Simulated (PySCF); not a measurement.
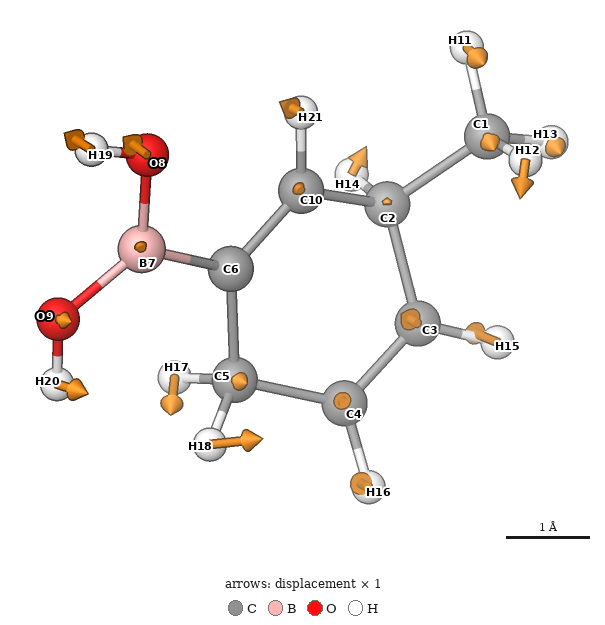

A relaxation of C7H11BO2. The starting structure is drawn; orange arrows show the displacements, at their true length. The two geometries are superimposed by the best rigid fit.

The picture is a ball-and-stick view, seen at a tilt.

The start comes from GFN2-xTB. Its atoms were then displaced at random by about 0.01 Å.

Level of theory: PySCF, PBE0-D3(BJ)/def2-SVP geometry optimisation, gas phase. 

Which element moves most?

Answer. Hydrogen: up to 0.80 Å, against 0.56 Å for oxygen.

What did the optimiser do to the structure, and how much energy did it gain?

Answer. H15 moves most after the best rigid fit: 0.80 Å. Largest moves by element: H 0.80 Å, O 0.56 Å, C 0.41 Å, B 0.14 Å. Near-neighbour distances that change, for instance: C1–C2 1.496 → 1.534 Å, C4–C5 1.461 → 1.496 Å, C5–H18 1.076 → 1.109 Å, C3–H15 1.067 → 1.095 Å. Bond angles that change, for instance: C2–C3–C4 119.9° → 123.8°, H17–C5–H18 107.3° → 104.4°, C4–C3–H15 122.2° → 119.4°. Among other motions, torsion angles change about C4–C5 by about 30°, C2–C10 by about 30°, C2–C3 by about 25°. The energy falls by 0.279 eV in 10 geometry steps.

The PBE0-D3(BJ)/def2-SVP geometry optimisation behind this (21 atoms in its input) took 3.5 min on one thread of Arm Neoverse V2, with a peak memory of 0.88 GiB. The host was shared with other jobs, which can slow a run.
